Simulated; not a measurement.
**Geometry relaxation of BNH$_{2}$Cl$_{2}$**

System: BNH$_{2}$Cl$_{2}$.
Method: RKS r2SCAN-D4/def2-SVP.

The input holds or restrains some coordinates. Figures and captions count atoms from 1; the log counts them from 0 in places.

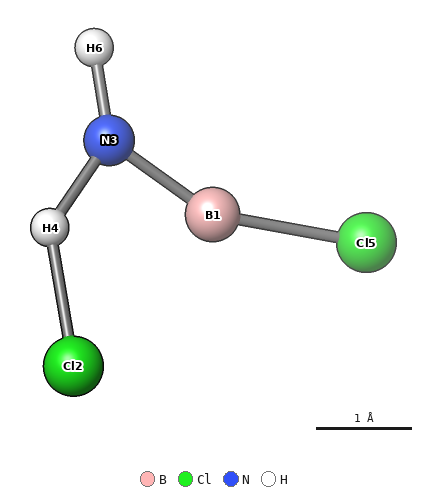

Figure 1. The starting structure (ball-and-stick view, seen at a tilt; atoms are numbered from 1 in the order of the input). Bond lengths as drawn: B–Cl 1.70 Å, B–N 1.35 Å, Cl–H 1.52 Å and H–N 1.01 to 1.20 Å.

### Input
```yaml
crystal:
  periodic: [false, false, false]
  atoms:
    - { symbol: B, position_ang: [0.404545, 0.472781, 0.271271] }
    - { symbol: Cl, position_ang: [1.009257, -1.639694, -0.536227] }
    - { symbol: "N", position_ang: [-0.815359, 0.052566, -0.114209] }
    - { symbol: H, position_ang: [-0.357281, -0.987817, -0.482788] }
    - { symbol: Cl, position_ang: [1.484325, 1.605029, 0.938111] }
    - { symbol: H, position_ang: [-1.725386, 0.497135, -0.07616] }
basis:
  gaussian: { orbitals: def2-SVP }
hamiltonian:
  xc: r2scan
  dispersion: d4
output:
  forces: true
relax:
  f_tol: 0.02
  max_steps: 50
  escape_saddle: false
  constraints: [{ distance: [1, 3] }, { distance: [0, 1] }]
scf:
  lower_state_search: "off"
```

Hardware: 1 thread of Arm Neoverse V2, 24 GiB of memory available, shared host.

Command:
```bash
dft run input.yaml --threads 1 --pin off --max-ram 2560MiB --backend cpu --events-out ev --progress --plain --runs-dir out
```

### Output
```
The last accepted step is kept in [file] (removed where the run ends without a failure and the disk answers)
Engine: dft, aarch64-unknown-linux-gnu
Functional definition: r2SCAN
  parameter k0 = 0.174
  parameter k1 = 0.065
  parameter a1 = 4.9479
  exchange = r2scan_x(k0 = k0, k1 = k1, a1 = a1)
  correlation = r2scan_c
these checks for a lower state are left out or cut short: stability, starts, cluster_reference, orbital_swaps, neighbouring_geometries, increment
832 factors; their error is unknown
mean field evaluation 1: about -27225.9412 eV, gradient 5.8e1 eV
mean field evaluation 2: about -27199.2846 eV, gradient 1.1e2 eV
mean field evaluation 4: about -27232.7179 eV, gradient 6.3e0 eV
mean field evaluation 8: about -27232.8264 eV, gradient 2.1e-1 eV
mean field evaluation 16: about -27232.7830 eV, gradient 3.9e-5 eV
mean field -27232.78299235 eV, -1000.7863159256 hartree, gradient 8.2e-6 eV, S^2 0.000000; 0 other end points of the search recorded, 0 dependent functions left out
the calculation of the forces begins
reference -27232.78299935 eV, -1000.7863161827 hartree; 24, 24 occupied and 50, 50 virtual orbitals, 832 factors
relax step   1: F+E_penalty+E_count = -27232.81541729 eV  Δ(F+E_penalty+E_count) = +0.000e0 eV  max|allowed force component| = 7.340e-1 eV/Å  Δτ_max = 0.0000 Å  (17 SCF iters, accepted)
  distance Cl 1 - H 3 held at 1.515000 Å   reaction = -2.5898e0 eV/Å
  distance B 0 - Cl 1 held at 2.341000 Å   reaction = +1.0634e0 eV/Å
these checks for a lower state are left out or cut short: stability, starts, cluster_reference, orbital_swaps, neighbouring_geometries, increment
832 factors; their error is unknown
mean field -27232.80914039 eV, -1000.7872768482 hartree, gradient 1.0e-6 eV, S^2 0.000000; 0 other end points of the search recorded, 0 dependent functions left out
the calculation of the forces begins
reference -27232.80914739 eV, -1000.7872771055 hartree; 24, 24 occupied and 50, 50 virtual orbitals, 832 factors
relax step   2: F+E_penalty+E_count = -27232.84160408 eV  Δ(F+E_penalty+E_count) = -2.619e-2 eV  max|allowed force component| = 4.022e-1 eV/Å  Δτ_max = 0.0266 Å  (21 SCF iters, accepted)
  distance Cl 1 - H 3 held at 1.515000 Å   reaction = -2.3383e0 eV/Å
  distance B 0 - Cl 1 held at 2.341000 Å   reaction = +9.8958e-1 eV/Å
these checks for a lower state are left out or cut short: stability, starts, cluster_reference, orbital_swaps, neighbouring_geometries, increment
832 factors; their error is unknown
mean field evaluation 32: about -27232.8250 eV, gradient 7.6e-5 eV
mean field -27232.82501652 eV, -1000.7878602853 hartree, gradient 1.3e-6 eV, S^2 0.000000; 0 other end points of the search recorded, 0 dependent functions left out
the calculation of the forces begins
reference -27232.82502353 eV, -1000.7878605428 hartree; 24, 24 occupied and 50, 50 virtual orbitals, 832 factors
relax step   3: F+E_penalty+E_count = -27232.85756320 eV  Δ(F+E_penalty+E_count) = -1.596e-2 eV  max|allowed force component| = 2.682e-1 eV/Å  Δτ_max = 0.0391 Å  (20 SCF iters, accepted)
  distance Cl 1 - H 3 held at 1.515000 Å   reaction = -1.9172e0 eV/Å
  distance B 0 - Cl 1 held at 2.341000 Å   reaction = +9.0995e-1 eV/Å
these checks for a lower state are left out or cut short: stability, starts, cluster_reference, orbital_swaps, neighbouring_geometries, increment
832 factors; their error is unknown
mean field -27232.82392520 eV, -1000.7878201800 hartree, gradient 1.1e-6 eV, S^2 0.000000; 0 other end points of the search recorded, 0 dependent functions left out
the calculation of the forces begins
reference -27232.82393221 eV, -1000.7878204378 hartree; 24, 24 occupied and 50, 50 virtual orbitals, 832 factors
relax step   4: F+E_penalty+E_count = -27232.85648380 eV  Δ(F+E_penalty+E_count) = +1.079e-3 eV  max|allowed force component| = 3.612e-1 eV/Å  Δτ_max = 0.0153 Å  (22 SCF iters, rejected (line search))
  distance Cl 1 - H 3 held at 1.515000 Å   reaction = -1.8448e0 eV/Å
  distance B 0 - Cl 1 held at 2.341000 Å   reaction = +8.8413e-1 eV/Å
these checks for a lower state are left out or cut short: stability, starts, cluster_reference, orbital_swaps, neighbouring_geometries, increment
832 factors; their error is unknown
mean field -27232.82577870 eV, -1000.7878882948 hartree, gradient 1.1e-6 eV, S^2 0.000000; 0 other end points of the search recorded, 0 dependent functions left out
the calculation of the forces begins
reference -27232.82578571 eV, -1000.7878885524 hartree; 24, 24 occupied and 50, 50 virtual orbitals, 832 factors
relax step   5: F+E_penalty+E_count = -27232.85833629 eV  Δ(F+E_penalty+E_count) = -7.731e-4 eV  max|allowed force component| = 4.609e-2 eV/Å  Δτ_max = 0.0076 Å  (22 SCF iters, accepted)
  distance Cl 1 - H 3 held at 1.515000 Å   reaction = -1.8891e0 eV/Å
  distance B 0 - Cl 1 held at 2.341000 Å   reaction = +8.9928e-1 eV/Å
these checks for a lower state are left out or cut short: stability, starts, cluster_reference, orbital_swaps, neighbouring_geometries, increment
832 factors; their error is unknown
mean field -27232.82582738 eV, -1000.7878900839 hartree, gradient 2.0e-6 eV, S^2 0.000000; 0 other end points of the search recorded, 0 dependent functions left out
the calculation of the forces begins
reference -27232.82583439 eV, -1000.7878903414 hartree; 24, 24 occupied and 50, 50 virtual orbitals, 832 factors
relax step   6: F+E_penalty+E_count = -27232.85838574 eV  Δ(F+E_penalty+E_count) = -4.945e-5 eV  max|allowed force component| = 2.211e-2 eV/Å  Δτ_max = 0.0035 Å  (14 SCF iters, accepted)
  distance Cl 1 - H 3 held at 1.515000 Å   reaction = -1.8813e0 eV/Å
  distance B 0 - Cl 1 held at 2.341000 Å   reaction = +9.0785e-1 eV/Å
these checks for a lower state are left out or cut short: stability, starts, cluster_reference, orbital_swaps, neighbouring_geometries, increment
832 factors; their error is unknown
mean field -27232.82584004 eV, -1000.7878905493 hartree, gradient 1.5e-6 eV, S^2 0.000000; 0 other end points of the search recorded, 0 dependent functions left out
the calculation of the forces begins
reference -27232.82584705 eV, -1000.7878908069 hartree; 24, 24 occupied and 50, 50 virtual orbitals, 832 factors
relax step   7: F+E_penalty+E_count = -27232.85839819 eV  Δ(F+E_penalty+E_count) = -1.245e-5 eV  max|allowed force component| = 4.432e-3 eV/Å  Δτ_max = 0.0010 Å  (13 SCF iters, accepted)
  distance Cl 1 - H 3 held at 1.515000 Å   reaction = -1.8810e0 eV/Å
  distance B 0 - Cl 1 held at 2.341000 Å   reaction = +9.0336e-1 eV/Å
```

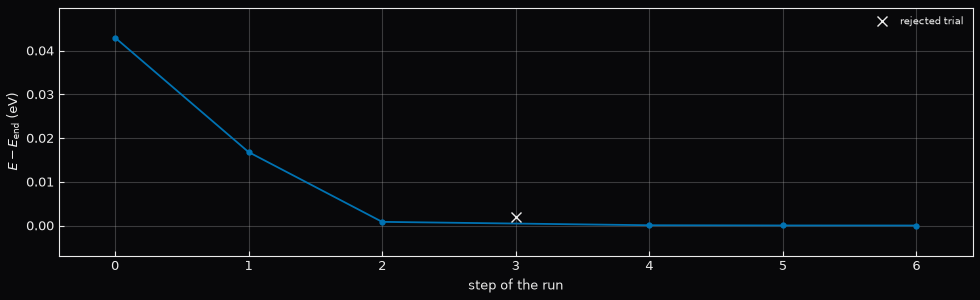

Figure 2. Progress of the restrained relaxation, step by step (the first geometry is step 0 here and step 1 in the log).

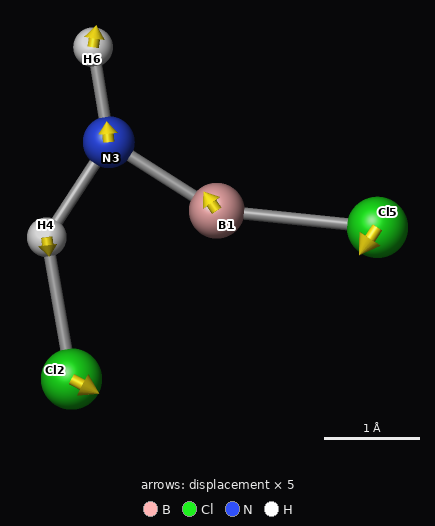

Figure 3. The starting structure with the displacements as yellow arrows, magnified 5 times (ball-and-stick view, seen on its broad side). The two geometries are laid on each other by the best rigid fit. The largest move after the best rigid fit is that of Cl5, 0.071 Å. Largest moves by element: Cl 0.071 Å, B 0.049 Å, H 0.047 Å, N 0.045 Å. Distances before and after: N3–H4 1.195 → 1.263 Å, B1–N3 1.347 → 1.329 Å. Among the angles that change: B1–N3–H4 90.7° → 87.5°, H4–N3–H6 137.5° → 140.7°, N3–B1–Cl5 153.5° → 156.2°. After 6 geometry steps the energy has fallen by 0.043 eV. The largest force component goes from 0.73 to 0.0044 eV/Å. The line search rejected the trial step at point 3 (counted from 0) and went back. (Atoms are counted from 1 in the order of the input.)

```
Total energy: -27232.85840520 eV, -1000.7890872966 hartree
Atom 0 at     0.355916     0.475335     0.263767 Å, force     0.272362    -0.807615    -0.301245 eV/Å
Atom 1 at     1.066749    -1.614783    -0.514953 Å, force     1.447904     0.050779     0.264317 eV/Å
Atom 2 at    -0.854101     0.074538    -0.111096 Å, force    -0.003291    -0.003422    -0.001883 eV/Å
Atom 3 at    -0.320515    -1.006595    -0.486078 Å, force    -1.721516     0.757083     0.036805 eV/Å
Atom 4 at     1.511716     1.542738     0.915926 Å, force     0.004432     0.002912     0.001964 eV/Å
Atom 5 at    -1.759663     0.528766    -0.067568 Å, force     0.000110     0.000262     0.000043 eV/Å
Dipole moment:    -0.365626     0.482942     0.146237 e Å
Checks for a lower state left out: stability, starts, cluster_reference, orbital_swaps, neighbouring_geometries, increment
```

### Trajectory as extended XYZ (Å, eV, eV/Å), 7 frames, from step=1 to step=7
```
6
Properties=species:S:1:pos:R:3:forces:R:3 step=1 energy=-27232.81542
B     0.4045    0.4728    0.2713   -0.4593  -1.2671  -0.6270
Cl    1.0093   -1.6397   -0.5362    2.3796  -0.2648   0.2865
N    -0.8154    0.0526   -0.1142    0.1164   0.6503   0.3047
H    -0.3573   -0.9878   -0.4828   -2.0971   0.8459   0.0081
Cl    1.4843    1.6050    0.9381    0.0838  -0.0762  -0.0179
H    -1.7254    0.4971   -0.0762   -0.0233   0.1118   0.0455
6
Properties=species:S:1:pos:R:3:forces:R:3 step=2 energy=-27232.84160
B     0.3857    0.4707    0.2664   -0.0555  -1.0162  -0.4413
Cl    1.0297   -1.6347   -0.5290    2.0407  -0.1241   0.2871
N    -0.8290    0.0608   -0.1128   -0.0617   0.4022   0.1586
H    -0.3387   -0.9864   -0.4815   -2.0296   0.7460  -0.0167
Cl    1.4912    1.5810    0.9290    0.0746  -0.0427  -0.0066
H    -1.7387    0.5085   -0.0722    0.0315   0.0347   0.0188
6
Properties=species:S:1:pos:R:3:forces:R:3 step=3 energy=-27232.85756
B     0.3594    0.4730    0.2653    0.1850  -0.8092  -0.3348
Cl    1.0629   -1.6173   -0.5196    1.4843   0.0536   0.2788
N    -0.8532    0.0752   -0.1103    0.2682  -0.0958   0.0177
H    -0.3225   -1.0053   -0.4823   -1.7583   0.7707   0.0251
Cl    1.5088    1.5481    0.9173    0.0084  -0.0210  -0.0038
H    -1.7552    0.5263   -0.0706   -0.1876   0.1018   0.0170
6
Properties=species:S:1:pos:R:3:forces:R:3 step=4 energy=-27232.85648 accepted=F
B     0.3562    0.4750    0.2620    0.2934  -0.7666  -0.2681
Cl    1.0701   -1.6156   -0.5127    1.4056   0.0689   0.2601
N    -0.8541    0.0761   -0.1113   -0.3488   0.1143  -0.0145
H    -0.3172   -1.0073   -0.4881   -1.7059   0.7545   0.0450
Cl    1.5141    1.5405    0.9159   -0.0055  -0.0068  -0.0066
H    -1.7689    0.5313   -0.0658    0.3612  -0.1643  -0.0159
6
Properties=species:S:1:pos:R:3:forces:R:3 step=5 energy=-27232.85834
B     0.3552    0.4762    0.2643    0.3191  -0.7986  -0.2922
Cl    1.0660   -1.6137   -0.5151    1.4641   0.0380   0.2626
N    -0.8537    0.0744   -0.1109   -0.0163  -0.0105  -0.0054
H    -0.3213   -1.0055   -0.4852   -1.7218   0.7538   0.0337
Cl    1.5134    1.5422    0.9159   -0.0104  -0.0024  -0.0022
H    -1.7595    0.5265   -0.0690   -0.0347   0.0197   0.0035
6
Properties=species:S:1:pos:R:3:forces:R:3 step=6 energy=-27232.85839
B     0.3554    0.4754    0.2637    0.2574  -0.8173  -0.3080
Cl    1.0673   -1.6145   -0.5147    1.4455   0.0528   0.2648
N    -0.8548    0.0739   -0.1114    0.0221   0.0140   0.0097
H    -0.3201   -1.0065   -0.4859   -1.7253   0.7496   0.0330
Cl    1.5119    1.5421    0.9157    0.0025   0.0052   0.0027
H    -1.7596    0.5295   -0.0673   -0.0022  -0.0043  -0.0022
6
Properties=species:S:1:pos:R:3:forces:R:3 step=7 energy=-27232.85840
B     0.3559    0.4753    0.2638    0.2724  -0.8076  -0.3012
Cl    1.0667   -1.6148   -0.5150    1.4479   0.0508   0.2643
N    -0.8541    0.0745   -0.1111   -0.0033  -0.0034  -0.0019
H    -0.3205   -1.0066   -0.4861   -1.7215   0.7571   0.0368
Cl    1.5117    1.5427    0.9159    0.0044   0.0029   0.0020
H    -1.7597    0.5288   -0.0676    0.0001   0.0003   0.0000
```

### Results in brief

- outcome: converged under the restraints of the input
- total energy: −27232.8584 eV
- mean-field energy: −27232.8258 eV
- largest force (length of the vector) at the end, held atoms and coordinates included: 1.881 eV/Å
- wall time: 13 s
- peak memory: 0.13 GiB
